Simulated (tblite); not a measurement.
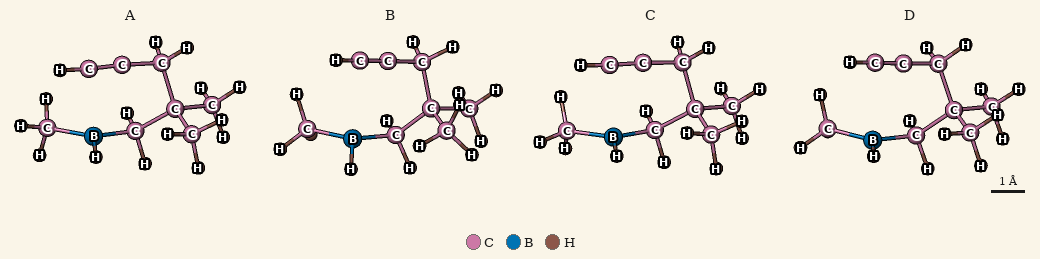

4 geometries from one relaxation of C₈H₁₅B, in shuffled order. A ball-and-stick model, seen from a free direction.

All numbers below come from tblite, GFN2-xTB geometry optimisation, gas phase. 

Put them in the order of the run, from the start to the converged end.

Answer. B, D, C, A. They are steps 0, 61, 145, 192, at +0.930 eV, +0.034 eV, +0.018 eV relative to the last. An H atom moves most after the best rigid fit: 0.93 Å. By element the largest moves are H 0.93 Å, C 0.54 Å, B 0.09 Å. Some distances before and after: C–C 1.479 → 1.544 Å, C–H 1.141 → 1.094 Å, C–C 1.483 → 1.443 Å, C–H 1.126 → 1.088 Å. Among the angles between lasting bonds that change: C–C–C 117.7° → 107.7°, C–C–H 116.8° → 109.7°, C–B–H 113.0° → 119.0°. Groups turn about B–C by about 40°, C–C by about 35°. Over 192 geometry steps the energy falls by 0.930 eV. The run took 1.7 s on 1 thread of Arm Neoverse V1 (shared host).
